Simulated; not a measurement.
# Structure of Mg₃ZnO₄

Mg₃ZnO₄, trigonal, space group P3m1 (No. 156), with a = 3.279 Å and c = 10.183 Å. Cell and atoms were relaxed with PBEsol.

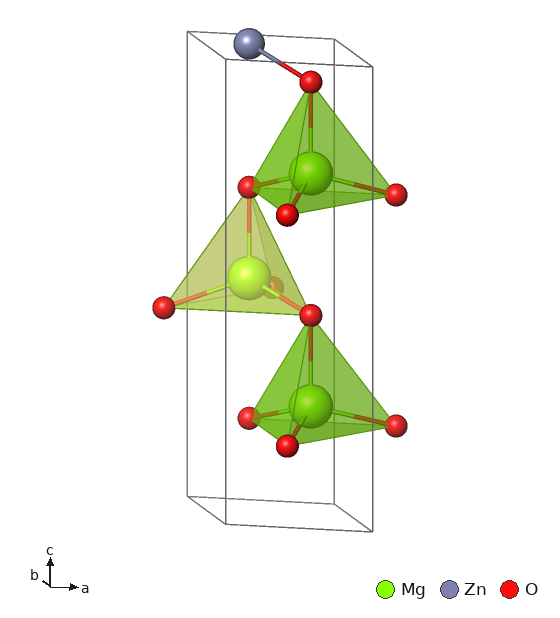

The Mg atoms sit inside the shaded polyhedra. Thin lines mark the conventional cell. Atoms beyond the cell are drawn where they complete the neighbours of those inside.

Around each Mg lie four O, at the corners of a tetrahedron, 1.96–2.00 Å away. Each Zn has four O neighbours, 1.98 Å away, at the corners of a tetrahedron. The MgO₄ tetrahedra share corners with one another. The ZnO₄ tetrahedra share corners with one another. The bonds link all atoms into one three-dimensional net.

With 1 formula unit in a cell of 94.8 Å³ the density is 3.54 g/cm³. This arrangement was built for the calculation; it isn't taken from a measured crystal.

Run time: 22 s on 8 threads of Arm Neoverse N1, shared host (cell relaxation, PBEsol, Mg3ZnO4, 8 atoms, k-mesh 9×9×4, cutoff 420 eV).
